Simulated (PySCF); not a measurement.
# Run report: C3H11NSi2, spin–spin coupling calculation

C3H11NSi2, SMILES [SiH3]N([SiH3])C1CC1, computed with KT3/pcseg-1 indirect spin-spin coupling, non-relativistic, gas phase (PySCF 2.14.0).

The geometry comes from this level: GFN2-xTB. Figures and captions count atoms from 1; the log counts them from 0 in places.

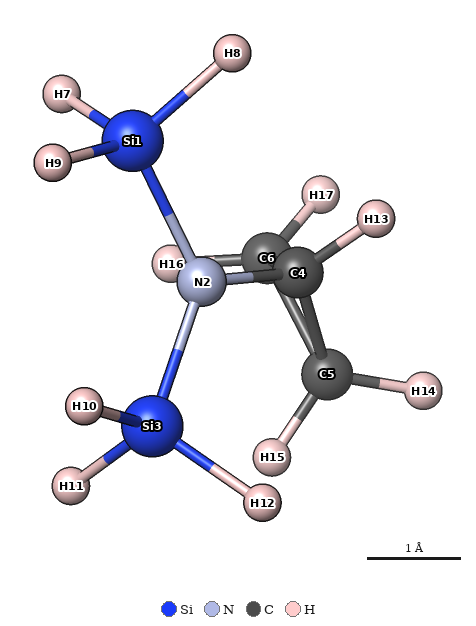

The structure as given in the input (ball-and-stick view, seen at a tilt; atoms are numbered from 1 in the order of the input).

## Key numbers

| quantity | value |
| --- | --- |
| outcome | converged |
| total energy | −761.964386 hartree |
| HOMO | −5.54 eV |
| LUMO | −0.46 eV |
| dipole moment | 0.63 D |
| hardware | 1 CPU thread, shared host |
| wall time | 24 s |
| peak memory | 0.5 GiB |

## Notes

Settings chosen away from the usual ones: KT3/pcseg-1.

## The input
```
{"job": {"kind": "j", "xc": "KT3", "basis": "pcseg-1"}, "charge": 0, "multiplicity": 1}
Si    -0.826737     1.992948    -0.171884
N     -0.564620     0.328352     0.258601
Si    -1.757156    -0.931967     0.237276
C      0.810029    -0.001981     0.482225
C      1.373978    -1.359002     0.208566
C      1.749566    -0.204789    -0.672356
H     -0.271097     2.276568    -1.501206
H     -0.129960     2.816214     0.822089
H     -2.266770     2.211659    -0.148514
H     -3.050166    -0.276184     0.396204
H     -1.740140    -1.683032    -1.028134
H     -1.469350    -1.835415     1.353293
H      1.224562     0.522262     1.340555
H      2.111837    -1.747418     0.895102
H      0.727050    -2.114678    -0.206905
H      1.323145    -0.180481    -1.663374
H      2.748829     0.198975    -0.611448
```

The first line tells a small driver script what to run in PySCF; the rest is the geometry in Å.

Launched with:
```bash
OMP_NUM_THREADS=1 python <driver script> task.json out
```

## Output
```
coarse grid: 14392 points
cycle   1  E = -761.8677966724  dE =  4.581e-01  |g| = 5.014e-01  |ddm| = 4.114e+00
cycle   2  E = -761.7230343392  dE =  1.448e-01  |g| = 9.163e-01  |ddm| = 1.755e+00
cycle   3  E = -761.9312103322  dE = -2.082e-01  |g| = 1.380e-01  |ddm| = 1.305e+00
cycle   4  E = -761.9354787558  dE = -4.268e-03  |g| = 5.113e-02  |ddm| = 2.041e-01
cycle   5  E = -761.9361367257  dE = -6.580e-04  |g| = 6.517e-03  |ddm| = 6.475e-02
cycle   6  E = -761.9361473803  dE = -1.065e-05  |g| = 2.122e-03  |ddm| = 1.286e-02
cycle   7  E = -761.9361486544  dE = -1.274e-06  |g| = 5.533e-04  |ddm| = 3.793e-03
final grid: 127560 points
cycle   8  E = -761.9643712779  dE = -7.515e-05  |g| = 7.950e-03  |ddm| = 5.171e-02
cycle   9  E = -761.9643308875  dE =  4.039e-05  |g| = 1.530e-02  |ddm| = 2.486e-02
cycle  10  E = -761.9643857069  dE = -5.482e-05  |g| = 1.504e-03  |ddm| = 1.764e-02
cycle  11  E = -761.9643863703  dE = -6.634e-07  |g| = 3.296e-04  |ddm| = 2.690e-03
cycle  12  E = -761.9643863977  dE = -2.739e-08  |g| = 6.554e-05  |ddm| = 4.244e-04
cycle  13  E = -761.9643863991  dE = -1.411e-09  |g| = 1.255e-05  |ddm| = 1.216e-04
cycle  14  E = -761.9643863991  dE = -3.411e-11  |g| = 4.979e-06  |ddm| = 2.137e-05
```

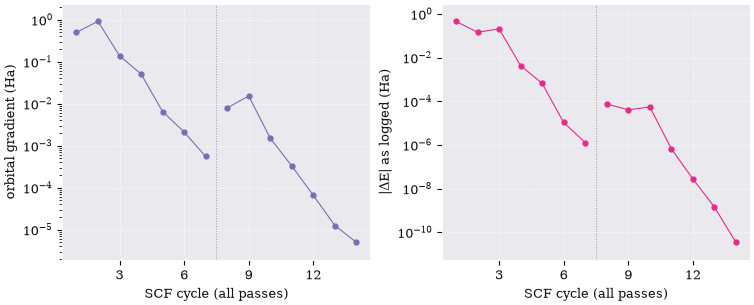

Convergence of the self-consistent field: orbital gradient and size of the energy change against the SCF cycle. The dotted line marks the change from a coarse to the final integration grid. The first 7 cycles use a coarse grid, the final grid takes over at cycle 8, and the field converges after 14 cycles in all.

```
converged SCF energy = -761.9643863991

Indirect spin-spin couplings (Hz)
  i      j    bonds     total        FC       PSO       DSO        SD
  0 Si   1 N    1     15.591    17.294    -2.117     0.056     0.358
  0 Si   2 Si   2      3.042     3.408    -0.268    -0.019    -0.079
  0 Si   3 C    2     -0.138    -0.411     0.227    -0.016     0.062
  0 Si   4 C    3     -4.136    -4.242     0.017     0.053     0.035
  0 Si   5 C    3     -1.561    -1.619     0.048     0.000     0.010
  0 Si   6 H    1   -208.456  -208.556     1.013    -0.265    -0.648
  0 Si   7 H    1   -209.152  -209.348     1.101    -0.263    -0.642
  0 Si   8 H    1   -207.042  -207.107     0.978    -0.265    -0.649
  0 Si   9 H    3     -1.651    -1.774     0.105    -0.042     0.060
  0 Si  10 H    3      0.332     0.148     0.020     0.156     0.008
  0 Si  11 H    3     -5.272    -5.470    -0.036     0.275    -0.041
  0 Si  12 H    3     -0.580    -0.727     0.135    -0.006     0.019
  0 Si  13 H    4     -0.441    -0.554    -0.120     0.238    -0.005
  0 Si  14 H    4      0.894     0.820    -0.086     0.194    -0.034
  0 Si  15 H    4      0.198     0.157     0.059    -0.053     0.035
  1 N    2 Si   1     16.812    18.430    -2.001     0.057     0.327
  1 N    3 C    1     -9.602    -9.318     0.238    -0.148    -0.374
  1 N    4 C    2      0.359     0.301     0.061    -0.009     0.006
  1 N    5 C    2     -0.031    -0.123     0.101    -0.012     0.003
  1 N    6 H    2     -2.142    -2.170    -0.018     0.049    -0.003
  1 N    7 H    2     -2.678    -2.716     0.001     0.031     0.007
  1 N    8 H    2     -3.975    -4.063     0.043     0.021     0.024
  1 N    9 H    2     -4.803    -4.873     0.033     0.016     0.021
  1 N   10 H    2     -2.747    -2.769    -0.026     0.054    -0.006
  1 N   11 H    2     -2.149    -2.196     0.009     0.029     0.011
  1 N   12 H    2     -3.271    -3.084    -0.169    -0.029     0.011
  1 N   13 H    3     -1.077    -1.103    -0.089     0.128    -0.013
  1 N   14 H    3     -2.095    -1.996    -0.060    -0.063     0.023
  1 N   15 H    3     -2.002    -1.938    -0.000    -0.092     0.028
  1 N   16 H    3     -0.789    -0.831    -0.076     0.124    -0.006
  2 Si   3 C    2      0.497     0.215     0.253    -0.003     0.032
  2 Si   4 C    3     -5.082    -5.084     0.011    -0.019     0.011
  2 Si   5 C    3     -0.796    -0.799    -0.051     0.029     0.025
  2 Si   6 H    3     -0.307    -0.500     0.011     0.180     0.001
  2 Si   7 H    3     -4.236    -4.447    -0.019     0.260    -0.029
  2 Si   8 H    3     -1.586    -1.708     0.111    -0.051     0.062
  2 Si   9 H    1   -205.520  -205.610     1.012    -0.270    -0.653
  2 Si  10 H    1   -204.294  -204.392     0.987    -0.271    -0.618
  2 Si  11 H    1   -212.872  -212.981     1.042    -0.276    -0.656
  2 Si  12 H    3     -2.291    -2.476    -0.042     0.239    -0.013
  2 Si  13 H    4      0.385     0.256    -0.075     0.162     0.042
  2 Si  14 H    4      0.556     0.585     0.154    -0.248     0.065
  2 Si  15 H    4      0.286     0.215     0.051     0.012     0.008
  2 Si  16 H    4     -0.345    -0.451    -0.140     0.260    -0.015
  3 C    4 C    1     20.917    21.526    -0.862     0.253         -
  3 C    5 C    1     17.606    18.234    -0.878     0.249         -
  3 C    6 H    3     -0.260    -0.230    -0.044     0.015         -
  3 C    7 H    3      1.742     1.682    -0.109     0.169         -
  3 C    8 H    3      6.809     7.130     0.092    -0.412         -
  3 C    9 H    3      5.859     6.161     0.092    -0.393         -
  3 C   10 H    3     -0.759    -0.690     0.030    -0.100         -
  3 C   11 H    3      1.409     1.358    -0.082     0.132         -
  3 C   12 H    1    175.345   174.068    -0.001     1.278         -
  3 C   13 H    2     -0.621    -0.746     0.301    -0.176         -
  3 C   14 H    2     -2.507    -2.585     0.227    -0.148         -
  3 C   15 H    2     -2.769    -2.864     0.230    -0.134         -
  3 C   16 H    2     -0.459    -0.566     0.298    -0.191         -
  4 C    5 C    1     18.185    18.417    -0.431     0.198         -
  4 C    7 H    4     -0.251    -0.155     0.135    -0.231         -
  4 C    8 H    4      1.596     1.773     0.145    -0.321         -
  4 C    9 H    4      1.745     1.984     0.117    -0.356         -
  4 C   10 H    4      0.547     0.475    -0.033     0.105         -
  4 C   11 H    4      0.885     0.756    -0.093     0.223         -
  4 C   12 H    2     -0.770    -0.805     0.241    -0.206         -
  4 C   13 H    1    168.740   167.394     0.479     0.867         -
  4 C   14 H    1    164.663   163.241     0.463     0.959         -
  4 C   15 H    2     -2.106    -2.195     0.354    -0.265         -
  4 C   16 H    2     -2.301    -2.401     0.426    -0.326         -
  5 C    7 H    4      0.461     0.489     0.032    -0.060         -
  5 C    9 H    4      0.401     0.579     0.154    -0.332         -
  5 C   10 H    4      0.180     0.134     0.040     0.006         -
  5 C   12 H    2      1.311     1.282     0.231    -0.202         -
  5 C   13 H    2     -2.502    -2.617     0.437    -0.322         -
  5 C   14 H    2     -2.320    -2.424     0.364    -0.260         -
  5 C   15 H    1    166.404   165.044     0.433     0.927         -
  5 C   16 H    1    165.261   163.889     0.507     0.865         -
  6 H    7 H    2      8.109     9.565     0.413    -1.870         -
  6 H    8 H    2      3.630     5.235     0.460    -2.065         -
  6 H    9 H    4     -0.723    -0.124     0.271    -0.871         -
  6 H   10 H    4     -0.271    -0.136     0.084    -0.219         -
  6 H   11 H    4      0.385     1.311     0.552    -1.478         -
  6 H   12 H    4      0.408     0.849     0.375    -0.816         -
  6 H   13 H    5     -0.375    -0.017     0.698    -1.056         -
  6 H   14 H    5     -0.252    -0.036     0.387    -0.602         -
  6 H   15 H    5      0.886     0.108    -0.795     1.573         -
  6 H   16 H    5      0.377     0.236     0.067     0.073         -
  7 H    8 H    2     -0.175     1.508     0.469    -2.153         -
  7 H   11 H    4     -0.540    -0.006     0.387    -0.922         -
  7 H   12 H    4      0.921     0.119    -0.782     1.584         -
  7 H   13 H    5     -0.247    -0.026     0.496    -0.717         -
  7 H   14 H    5     -0.154     0.333     0.677    -1.163         -
  7 H   15 H    5     -0.461    -0.071     0.312    -0.703         -
  8 H    9 H    4      1.439     0.232    -0.635     1.842         -
  8 H   10 H    4     -0.443    -0.063     0.160    -0.540         -
  8 H   12 H    4     -1.349    -0.397     0.514    -1.466         -
  8 H   14 H    5     -0.690    -0.147     0.443    -0.986         -
  8 H   15 H    5     -0.602     0.033     0.242    -0.876         -
  8 H   16 H    5     -0.757    -0.004     0.566    -1.319         -
  9 H   10 H    2      4.491     5.971     0.431    -1.911         -
  9 H   11 H    2     -1.102     0.554     0.441    -2.097         -
  9 H   12 H    4     -1.072    -0.388     0.626    -1.310         -
  9 H   13 H    5     -0.759     0.010     0.614    -1.383         -
  9 H   14 H    5     -1.540    -0.405     0.265    -1.400         -
  9 H   15 H    5     -0.454     0.143     0.320    -0.916         -
  9 H   16 H    5      0.206     0.845     0.695    -1.334         -
 10 H   11 H    2      9.234    10.730     0.401    -1.898         -
 10 H   12 H    4      0.719     1.469     0.903    -1.652         -
 10 H   14 H    5      0.518    -0.397    -1.092     2.007         -
 10 H   15 H    5      0.582     0.133    -0.462     0.911         -
 10 H   16 H    5     -0.245     0.062     0.675    -0.982         -
 11 H   12 H    4      0.287     0.295     0.232    -0.239         -
 11 H   14 H    5      0.629    -0.116    -0.803     1.549         -
 11 H   15 H    5     -0.434    -0.028     0.463    -0.869         -
 11 H   16 H    5     -0.447    -0.075     0.756    -1.128         -
 12 H   13 H    3      6.872     6.674     0.161     0.037         -
 12 H   14 H    3      2.625     3.382     1.802    -2.559         -
 12 H   15 H    3      2.627     3.388     1.811    -2.572         -
 12 H   16 H    3      5.024     4.833     0.195    -0.004         -
 13 H   14 H    2     -7.957    -7.436     2.206    -2.727         -
 13 H   15 H    3      5.174     5.974     1.886    -2.686         -
 13 H   16 H    3      8.032     8.005     0.431    -0.403         -
 14 H   15 H    3      8.767     8.537     0.214     0.016         -
 14 H   16 H    3      4.184     4.961     1.837    -2.614         -
 15 H   16 H    2     -7.073    -6.497     2.238    -2.814         -
```

Hardware used: one thread of Arm Neoverse V2. The machine was shared with other jobs.
